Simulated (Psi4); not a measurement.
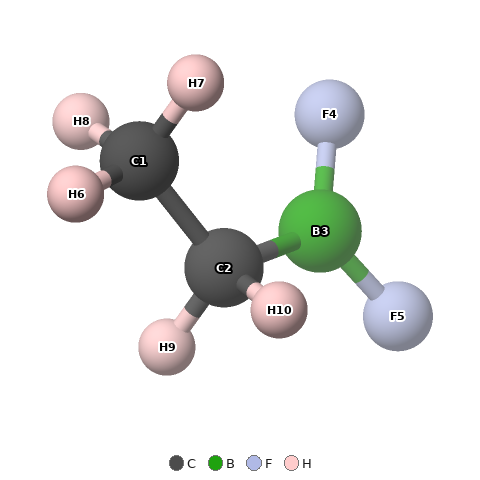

Geometry used (C₂H₅BF₂, SMILES CCB(F)F).

Unscaled harmonic wavenumbers and double-harmonic intensities, PBE0/def2-TZVP (dispersion D4) with Psi4, at a geometry relaxed at this level, isolated molecule. Modes within 2 cm⁻¹ of each other count as one line, with their intensities summed. Lorentzian lines of 12 cm⁻¹ full width. Close modes add up in the curve.

Which lines are the most intense, and is the structure a minimum?

Answer. The most intense lines lie at 1374.5 cm⁻¹ (265.5 km/mol), 1409.2 cm⁻¹ (206.4 km/mol) and 1232.8 cm⁻¹ (108.4 km/mol). It has no imaginary mode, so it is a minimum.

| cm⁻¹ | km/mol |
| --- | --- |
| 46.4 | 0.6 |
| 185.3 | 0.6 |
| 198.6 | 0.7 |
| 408.6 | 7.7 |
| 457.5 | 5.3 |
| 507.6 | 9.9 |
| 756.1 | 1.4 |
| 765.9 | 36.3 |
| 986.6 | 9.4 |
| 1014.9 | 10.1 |
| 1078.1 | 0.9 |
| 1232.8 | 108.4 |
| 1263.0 | 2.4 |
| 1374.5 | 265.5 |
| 1409.2 | 206.4 |
| 1419.8 | 41.2 |
| 1435.3 | 16.5 |
| 1497.8 (×2) | 34.8 |
| 3034.9 | 15.1 |
| 3056.7 | 25.4 |
| 3063.1 | 3.6 |
| 3129.2 (×2) | 45.6 |

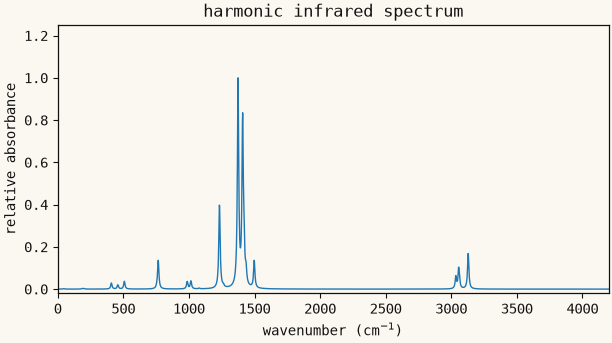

Caveats: one conformer of a flexible molecule.
